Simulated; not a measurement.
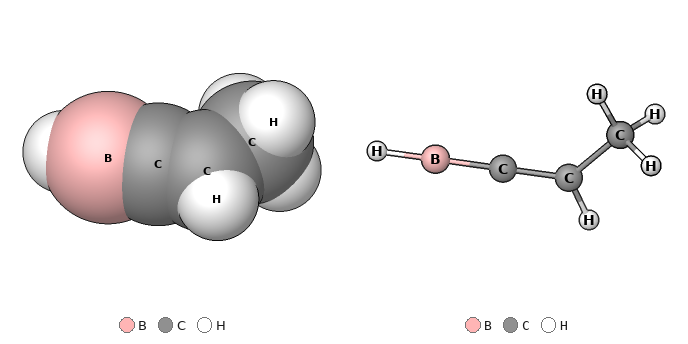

The same structure drawn twice, from different directions.

What is the molecular formula?

Answer. C₃H₅B, 9 atoms: 3 carbon, 5 hydrogen and 1 boron.

How many atoms are distinct by symmetry?

Answer. 8: 1 B, 1 C, 1 C, 1 C, 1 H, 2 H, 1 H, 1 H.

How many bonds of each kind are drawn?

Answer. 4 C–H, 2 C–C, 1 C–B, 1 B–H. Sticks follow a distance rule.

Give the symmetry (Schoenflies symbol).

Answer. Cs.

The parts below concern this one geometry. Atoms keep their numbers from picture to picture. The computed structure is the end point of a PBE0-D4/def2-TZVP optimisation. No frequency run is at hand to confirm it as a minimum.

### Shape

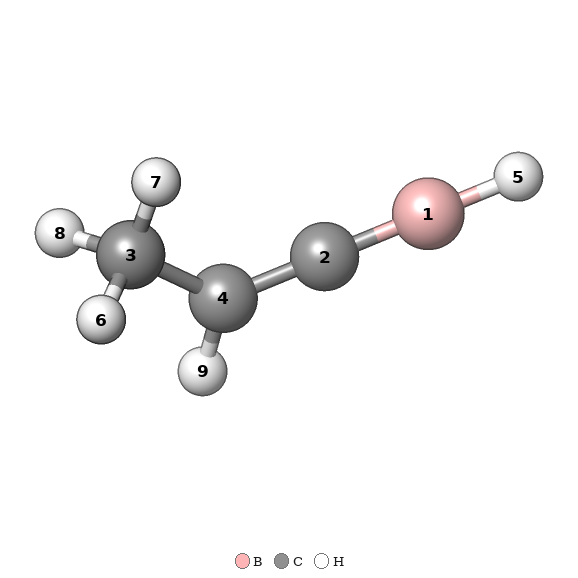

No frequency run is at hand to confirm it as a minimum.

How are the neighbours of atom 3 arranged?

Answer. C3 has 4 neighbours (C4 at 1.49, H6 at 1.10, H7 at 1.09, H8 at 1.10 Å); the arrangement is tetrahedral.

What is the geometry at C4?

Answer. C4 has 3 neighbours (C2 at 1.32, C3 at 1.49, H9 at 1.09 Å); the arrangement is trigonal planar.

Describe the coordination of atom 2.

Answer. C2 has 2 neighbours (B1 at 1.35, C4 at 1.32 Å); the arrangement is linear.

How are the neighbours of atom 1 arranged?

Answer. B1 has 2 neighbours (C2 at 1.35, H5 at 1.17 Å); the arrangement is linear.

### Electronic properties

No frequency run is at hand to confirm it as a minimum. Level of theory: RKS PBE0-D4/def2-TZVPP.

Predict the main results.

- HOMO energy (Kohn–Sham orbital): −6.14 eV
- LUMO energy (Kohn–Sham orbital): −2.29 eV
- HOMO–LUMO gap: 3.86 eV
- dispersion correction: −11.3 kJ/mol

### Charges

The questions are on Mulliken charges. No frequency run is at hand to confirm it as a minimum. Level of theory: RKS PBE0-D4/def2-TZVP.

Give the Mulliken charges atom by atom.

| atom | value (e) |
| --- | --- |
| B1 | −0.26 |
| C2 | 0.01 |
| C3 | −0.29 |
| C4 | −0.07 |
| H5 | 0.08 |
| H6 | 0.13 |
| H7 | 0.14 |
| H8 | 0.13 |
| H9 | 0.13 |

### Dipole moment

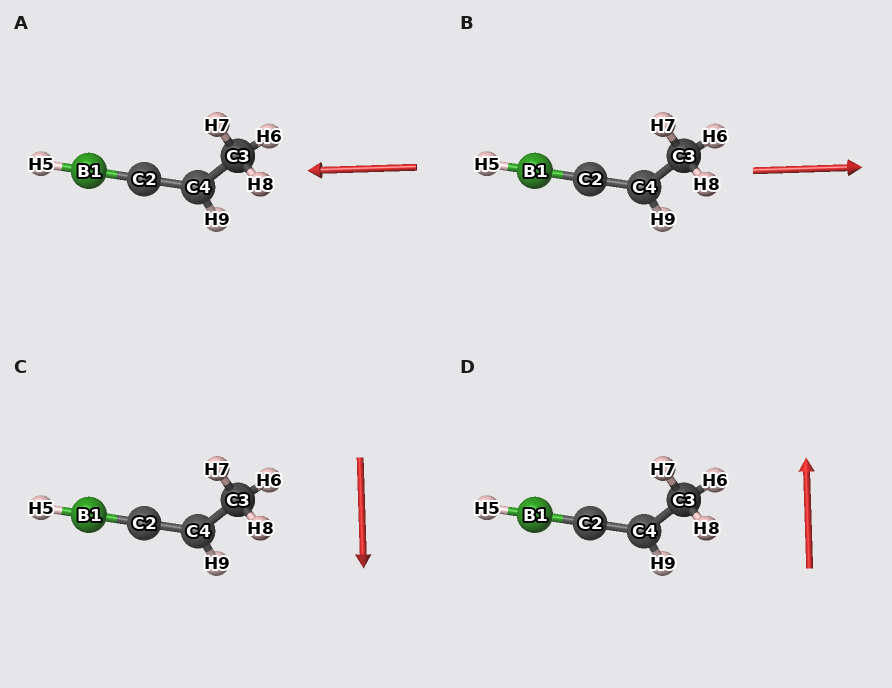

The same molecule four times, each with an arrow. No frequency run is at hand to confirm it as a minimum. Level of theory: RKS PBE0-D4/def2-TZVP.

Which arrow points along the dipole moment, from the negative to the positive end?

Answer. B. The dipole moment is 1.44 D; it points from the side of H5 to the side of H6, H8 (the outermost atoms at the two ends).

Mulliken values depend strongly on the basis set and can even reverse the polarity of a bond.

Wall times with 9 atoms in the input: PBE0-D4/def2-TZVPP, 2.6 s; PBE0-D4/def2-TZVP, 16 s. They ran on 2 threads of Arm Neoverse V2. Launch command: `dft run in.yaml --threads 2 --pin off --events-out ev --progress --plain --max-ram 4352MiB`. The times give a sense of scale, and aren't a controlled comparison. The hosts were shared with other jobs. The program was a development build.
